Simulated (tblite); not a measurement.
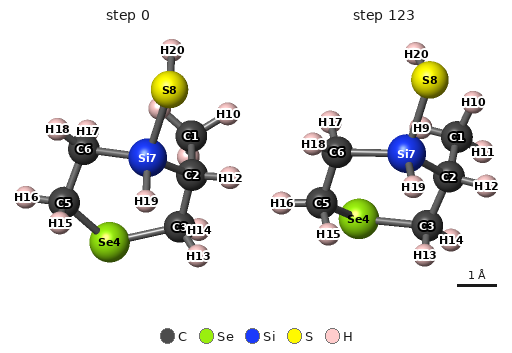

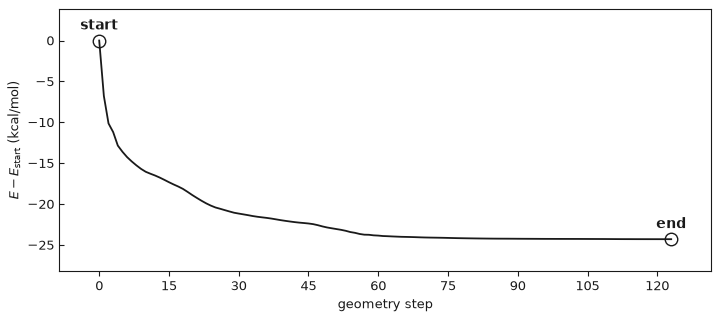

First and last geometry of a relaxation of C5H12SSeSi, with the history of the run. Style: ball-and-stick. Shown at a tilt.

Theory: tblite, GFN2-xTB geometry optimisation, gas phase. 

Read the history and describe the run.

Answer. It converged. The atom that moves furthest after the best rigid fit is H11 (1.03 Å). By element the largest moves are H 1.03 Å, Se 0.90 Å, S 0.40 Å, C 0.29 Å, Si 0.13 Å. Some distances before and after: Se4–Si7 3.251 → 3.506 Å, S8–H20 1.414 → 1.324 Å, C3–Se4 1.896 → 1.969 Å, Se4–C5 1.921 → 1.968 Å. Among the angles between lasting bonds that change: C3–Se4–C5 115.6° → 98.1°, Si7–S8–H20 107.4° → 97.0°, S8–Si7–H19 111.8° → 103.5°. Among other motions, torsion angles change about C1–C2 by about 50°, C3–Se4 by about 45°, Se4–C5 by about 35°. The energy falls by 24.3 kcal/mol in 123 geometry steps.

| step | E − E(0), kcal/mol |
| --- | --- |
| 0 | 0.00 |
| 1 | -6.78 |
| 2 | -10.14 |
| 3 | -11.20 |
| 4 | -12.85 |
| 5 | -13.61 |
| 6 | -14.26 |
| 7 | -14.79 |
| 8 | -15.27 |
| 9 | -15.70 |
| 10 | -16.05 |
| 16 | -17.60 |
| 22 | -19.60 |
| 28 | -20.91 |
| 34 | -21.55 |
| 40 | -22.05 |
| 46 | -22.46 |
| 52 | -23.15 |
| 58 | -23.76 |
| 64 | -23.99 |
| 69 | -24.07 |
| 75 | -24.14 |
| 81 | -24.21 |
| 87 | -24.24 |
| 93 | -24.25 |
| 99 | -24.27 |
| 105 | -24.27 |
| 111 | -24.29 |
| 117 | -24.30 |
| 123 | -24.30 |

The GFN2-xTB geometry optimisation behind this (20 atoms in its input) took 2.3 s (wall time) on one thread of Arm Neoverse N1, with a peak memory of 0.18 GiB. The host was shared with other jobs.
